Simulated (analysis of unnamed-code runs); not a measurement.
# Aligning the potential for H_i in C, charge −1

An H interstitial, placed in a void with 10 neighbours in C (Fd3̄m), in a supercell of 64 atoms by PBEsol in SIESTA. The plot shows how the electrostatic potential at each atom differs from that in the perfect host once the defect carries the charge −1, beside the potential of a point charge in the host's dielectric, repeated with the cell.

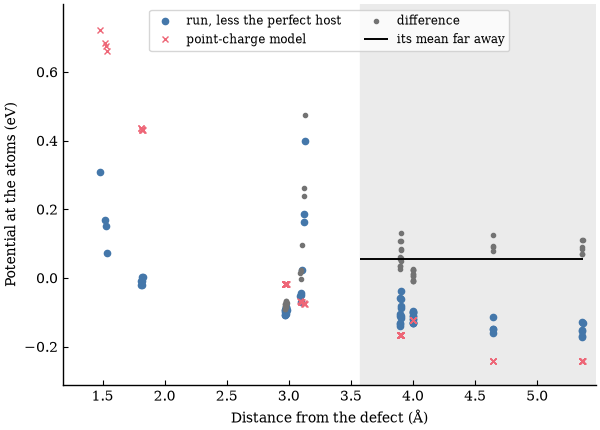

Near the defect the model needn't fit, since the charge is spread out and the atoms there have moved; far away the two should differ by a constant alone. The shaded range begins at 3.6 Å, the radius of the largest sphere that fits into the cell around the defect. Over the 34 atoms there the difference averages 0.054 eV, with a spread of 0.042 eV. The correction to the formation energy is the model's energy plus the charge times that shift: 0.492 + (−1) × (0.054) = 0.438 eV. The marks of ten atoms near the defect lie partly outside the plot.

Values given without a source come from calculations.

Measured cost of this study's runs, whether or not they are used above (SIESTA, basis DZP), all on 1 thread of Arm Neoverse V1, shared host:

| run | level | formula | atoms | charge | runs | wall time |
| --- | --- | --- | --- | --- | --- | --- |
| SCF | PBEsol | C | 2 | 0 | 2 | 45 to 47 s each |
| SCF | PBEsol | C | 64 | 0 | 2 | 4.7 to 5.3 min each |
| relaxation | PBEsol | HC64 | 65 | +1 | 1 | 44 min |
| relaxation | PBEsol | HC64 | 65 | -1 | 1 | 51 min |
| relaxation | PBEsol, spin-polarised | HC64 | 65 | 0 | 1 | 68 min |
| SCF | PBEsol | HC64 | 65 | -1 | 1 | 8.2 min |
| SCF | PBEsol | HC64 | 65 | +1 | 1 | 8.1 min |
| SCF | PBEsol, spin-polarised | HC64 | 65 | 0 | 1 | 13 min |
